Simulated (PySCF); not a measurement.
## Electronic structure of CBCl2F3 (BCl2(CF3)) in real space

The calculation's input:

```
{"job": {"kind": "uv", "xc": "wB97X-D", "basis": "def2-SVPD", "ip": false, "nstates": 10}, "charge": 0, "multiplicity": 1}
B      0.506818     0.722798     0.071091
Cl     2.212039     0.584581     0.318717
Cl    -0.269432     2.254601    -0.133454
C     -0.388053    -0.616798    -0.037538
F      0.171525    -1.663385     0.569517
F     -0.532541    -0.927430    -1.336889
F     -1.608497    -0.456388     0.479997
```

Launched as:

```sh
OMP_NUM_THREADS=1 python probes_run.py task.json out
```

Geometry: PBE0-D3(BJ)/def2-SVP.

Theory: wB97X-D/def2-SVPD, SCF density, gas phase (PySCF).

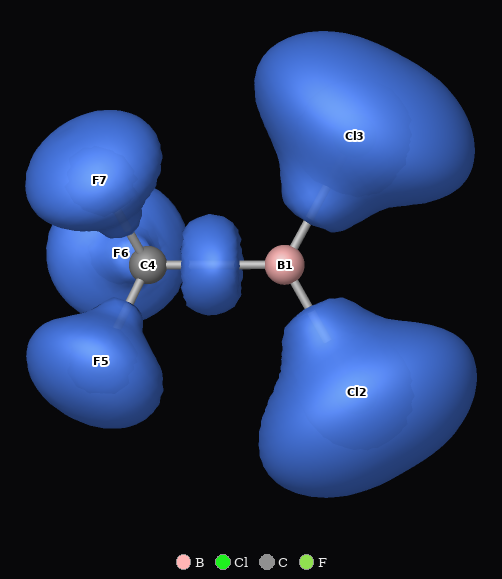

Figure 1. Isosurface of the electron localisation function at 0.75 (blue), seen across its widest extent. Only the valence region is drawn (cores and ρ < 0.01 e/Å³ removed).

Q: Describe the localisation domains.

A: The ELF exceeds this value in one region between bonded B–C atoms (shared pairs), two regions on Cl in which the atom's valence shell and bonds are merged and three regions on F in which the atom's valence shell and bonds are merged. Along the contacts the grid gives the following. C–F (1.33 Å): the ELF peaks at about 0.85 between the atoms (a polar covalent bond). C–B (1.61 Å): the ELF peaks at about 1 between the atoms (localised, covalent bonding).

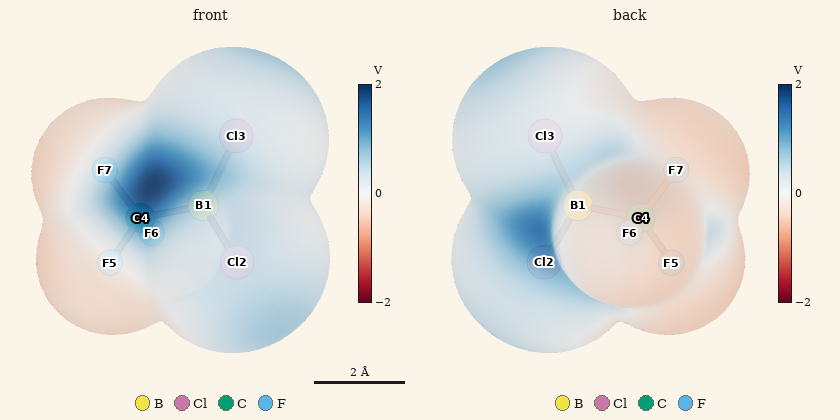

Figure 2. The molecular electrostatic potential painted on the density surface at 0.001 e/bohr³, seen from the front and from behind; red is negative and blue positive.

Q: Which sites attract a positive test charge, and which a negative one?

A: A positive charge is drawn to the negative regions and a negative charge to the positive ones. The most negative region (about −0.4 V) lies over F5, F6 and F7, the most positive (about +1.8 V) over B1. Cl2 shows a σ-hole: about +0.6 V at the tip opposite its bond, against about +0.1 V on its flanks. Cl3 shows a σ-hole: about +0.6 V at the tip opposite its bond, against about +0.1 V on its flanks.

Q: How polar is the molecule by this calculation?

A: Its dipole moment is 1.44 D.

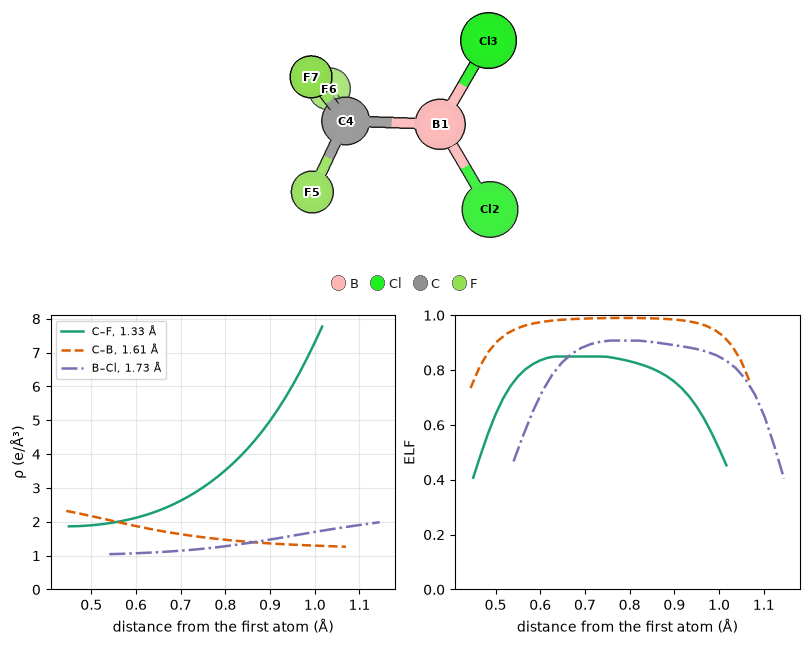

Figure 3. Electron density and ELF along straight lines between neighbouring atoms. The curves leave out the atomic cores. The structure is drawn too.

Q: What kind of bonding do the profiles show?

A: C–F (1.33 Å): ρ at the midpoint is about 2.4 e/Å³; the ELF peaks at about 0.85 between the atoms; a polar covalent bond.
C–B (1.61 Å): ρ at the midpoint is about 1.5 e/Å³; the ELF peaks at about 1 between the atoms, as expected for a shared electron pair.
B–Cl (1.73 Å): ρ at the midpoint is about 1.4 e/Å³; the ELF peaks at about 0.90 between the atoms; a shared but strongly polarised pair.

Cost: the TDDFT wB97X-D/def2-SVPD run behind this (7 atoms in its input) took 54 s of wall time on one thread of Intel Xeon at 2.5 GHz, with a peak memory of 0.73 GiB. The host was shared with other jobs.
